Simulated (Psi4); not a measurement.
# Single-point calculation of C$_{2}$H$_{7}$AlO

System: C$_{2}$H$_{7}$AlO, SMILES [CH3][Al]([CH3])[OH].
Method: TPSS/def2-SVP, RKS (Psi4 1.11).

The geometry comes from this level: PBE0-D4/def2-TZVP.

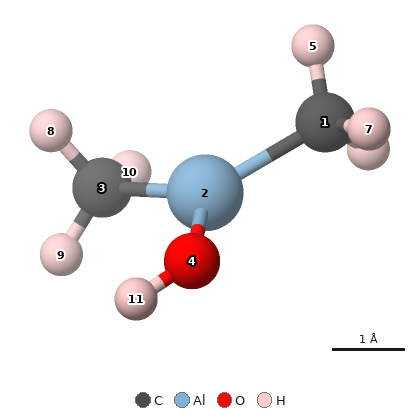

**Figure 1.** The structure (ball-and-stick view, seen at a tilt; atoms are numbered from 1 in the order of the input). Sticks mark near contacts. Bond lengths as drawn: Al–C 1.95 Å, Al–O 1.70 Å, C–H 1.09 to 1.10 Å and H–O 0.96 Å.

The input (input.dat):
```
memory 1.6 GB

molecule system {
  0 1
  C     -0.015900     1.513700    -1.055700
  Al    -0.229400    -0.242300    -0.246600
  C      0.537500    -0.754200     1.475800
  O     -1.135900    -1.369900    -1.148400
  H      1.037800     1.807200    -1.105000
  H     -0.523000     2.283700    -0.464200
  H     -0.425500     1.548200    -2.067700
  H      1.530400    -1.197100     1.337200
  H     -0.068800    -1.495100     2.004500
  H      0.667000     0.108000     2.136200
  H     -1.308600    -2.259500    -0.845500
  symmetry c1
}

set globals {
  basis def2-SVP
  puream true
  scf_type cd
  dft_radial_points 99
  dft_spherical_points 590
  cholesky_tolerance 0.001
}

e_tot, wfn = energy('tpss', return_wfn=True)
```

Hardware: 1 thread of Intel Xeon (Sapphire Rapids), 16 GiB of memory available, shared host.

Command:
```bash
psi4 -i input.dat -o output.dat -n 1
```

Log:
```
Psi4 1.11 release

   => Loading Basis Set <=

    Name: DEF2-SVP
    Role: ORBITAL
    Keyword: BASIS

         ---------------------------------------------------------
                                   SCF
                              RKS Reference
                        1 Threads,   1525 MiB Core
         ---------------------------------------------------------

  ==> Geometry <==

    Molecular point group: c1
    Full point group: C1

    Geometry (in Angstrom), charge = 0, multiplicity = 1:

       Center              X                  Y                   Z               Mass
    ------------   -----------------  -----------------  -----------------  -----------------
         C            0.216198987555     1.764046194428    -0.799352537618    12.000000000000
         AL           0.002698987555     0.008046194428     0.009747462382    26.981538530000
         C            0.769598987555    -0.503853805572     1.732147462382    12.000000000000
         O           -0.903801012445    -1.119553805572    -0.892052537618    15.994914619570
         H            1.269898987555     2.057546194428    -0.848652537618     1.007825032230
         H           -0.290901012445     2.534046194428    -0.207852537618     1.007825032230
         H           -0.193401012445     1.798546194428    -1.811352537618     1.007825032230
         H            1.762498987555    -0.946753805572     1.593547462382     1.007825032230
         H            0.163298987555    -1.244753805572     2.260847462382     1.007825032230
         H            0.899098987555     0.358346194428     2.392547462382     1.007825032230
         H           -1.076501012445    -2.009153805572    -0.589152537618     1.007825032230

  Running in c1 symmetry.

  Rotational constants: A =      0.19935  B =      0.16598  C =      0.09369 [cm^-1]
  Rotational constants: A =   5976.25528  B =   4975.92339  C =   2808.74894 [MHz]
  Nuclear repulsion =  154.609069676539661

  Charge       = 0
  Multiplicity = 1
  Electrons    = 40
  Nalpha       = 20
  Nbeta        = 20

  ==> Algorithm <==

  SCF Algorithm Type is CD.
  DIIS enabled.
  MOM disabled.
  Fractional occupation disabled.
  Guess Type is SAD.
  Energy threshold   = 1.00e-06
  Density threshold  = 1.00e-06
  Integral threshold = 1.00e-12

  ==> Primary Basis <==

  Basis Set: DEF2-SVP
    Blend: DEF2-SVP
    Number of shells: 47
    Number of basis functions: 95
    Number of Cartesian functions: 99
    Spherical Harmonics?: true
    Max angular momentum: 2

  ==> DFT Potential <==

   => LibXC <=

    Version 7.1.2

   => Composite Functional: TPSS <=

    TPSS Meta-GGA XC Functional

    Deriv               =              1
    GGA                 =           TRUE
    Meta                =           TRUE

    Exchange Hybrid     =          FALSE
    MP2 Hybrid          =          FALSE

   => Exchange Functionals <=

    1.0000   XC_MGGA_X_TPSS

   => Correlation Functionals <=

    1.0000   XC_MGGA_C_TPSS

   => LibXC Density Thresholds  <==

    XC_MGGA_C_TPSS:  1.00E-15
    XC_MGGA_X_TPSS:  1.00E-15

   => Molecular Quadrature <=

    Radial Scheme          =       TREUTLER
    Pruning Scheme         =           NONE
    Nuclear Scheme         =       TREUTLER

    Blocking Scheme        =         OCTREE
    BS radius alpha        =              1
    Pruning alpha          =              1
    Radial Points          =             99
    Spherical Points       =            590
    Total Points           =         609490
    Total Blocks           =           4275
    Max Points             =            256
    Max Functions          =             94
    Weights Tolerance      =       1.00E-15

  ==> Integral Setup <==

RuntimeError:
Fatal Error: Disk algorithm for CD JK not implemented.

Printing out the relevant lines from the Psithon --> Python processed input file:
    core.set_global_option("PUREAM", "true")
    core.set_global_option("SCF_TYPE", "cd")
    core.set_global_option("DFT_RADIAL_POINTS", 99)
    core.set_global_option("DFT_SPHERICAL_POINTS", 590)
    core.set_global_option("CHOLESKY_TOLERANCE", 0.001)
--> e_tot, wfn = energy('tpss', return_wfn=True)

!----------------------------------------------------------------------------------!
!                                                                                  !
! Fatal Error: Disk algorithm for CD JK not implemented.                           !
!                                                                                  !
!----------------------------------------------------------------------------------!

    Psi4 run time: 0:00:01.11
```

What the run reported:

```json
{"quantity": "outcome", "value": "refused by the program"}
```

Diagnosis:

The program refused the input: “Fatal Error: Disk algorithm for CD JK not implemented.”

Cost: the Psi4 run behind this (11 atoms in its input) lasted 2 s of wall time on one thread of Intel Xeon Platinum 8488C (Sapphire Rapids). The machine was shared, so the time is rough.
